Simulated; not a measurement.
# Zr2CO2: the cost of one run

Method: DFT PBE+D3(BJ), scalar-relativistic, plane waves, PAW.

4 further runs of the same task are left out: 2 that didn't finish, 2 set aside as unsound or not needed.

### Step 1. Starting point

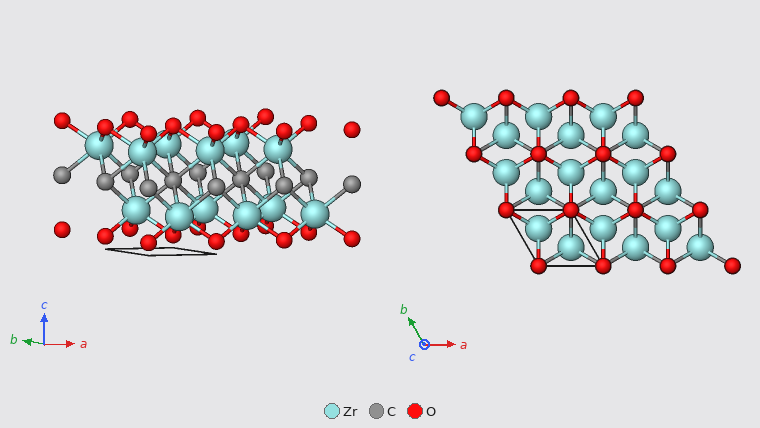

The starting structure, seen from the side (left, normal up) and from above (right) (zirconium light teal, carbon grey, oxygen red; 3×3 surface cells (two deep in side views), with atoms on the cell's edges repeated; the outline under the slab is one cell, and the vacuum is left out).

Structure file:

```
Zr C O
1.0
     3.19535    0.00000    0.00000
    -1.59768    2.76726    0.00000
     0.00000    0.00000   34.00000
Zr C O
2 1 2
Direct
  0.33333 0.66667 0.54346
  0.66667 0.33333 0.45654
  0.00000 0.00000 0.50000
  0.00000 0.00000 0.57519
  0.00000 0.00000 0.42481
```

The sheet was relaxed beforehand at this level: -9758.6962 eV a cell, gap on the mesh 0.56 eV (a mesh can miss band crossings, so it may be none).

### Step 2. Level of theory: PBE+D3(BJ) with spin-orbit coupling

The sheet is isolated along c: the input cuts the Coulomb interaction between periodic copies.

Input file input.yaml:

```yaml
crystal:
  lattice:
    - [3.1953533365, 0.0, 0.0]
    - [-1.5976766682, 2.7672571635, 0.0]
    - [0.0, 0.0, 34.0]
  atoms:
    - { symbol: Zr, position: [0.3333333333, 0.6666666667, 0.5434577247] }
    - { symbol: Zr, position: [0.6666666667, 0.3333333333, 0.4565422753] }
    - { symbol: C, position: [0.0, 0.0, 0.5] }
    - { symbol: O, position: [0.0, 0.0, 0.5751873716] }
    - { symbol: O, position: [0.0, 0.0, 0.4248126284] }
  periodic: [true, true, false]
basis:
  ecutwfc: 420
kpoints:
  mp_grid: { grid: [12, 12, 1] }
  band_path:
    path:
      - [0, 0, 0]
      - [0.5, 0, 0]
      - [0.3333333333333, 0.3333333333333, 0]
      - [0, 0, 0]
    npoints: 16
hamiltonian:
  xc: pbe
  dispersion: d3bj
scf:
  occupations: { method: gaussian, width: 0.02 }
output:
  forces: true
  stress: true
  eigenvalues: true
  populations: true
  write_density: true
  write_potential: true
  elf: true
  volumetric_format: npy
magnetization:
  noncollinear: true
  spin_orbit: true
```

Run with:

```console
> dft run input.yaml --threads 1 --pin off --max-ram 3072MiB --backend cpu --events-out ev --progress --plain --runs-dir out
```

**Question.** How long does this run take on 1 thread of an Arm CPU, shared host, and how much memory does it need?

About 3 min, with a peak of 1.2 GiB.
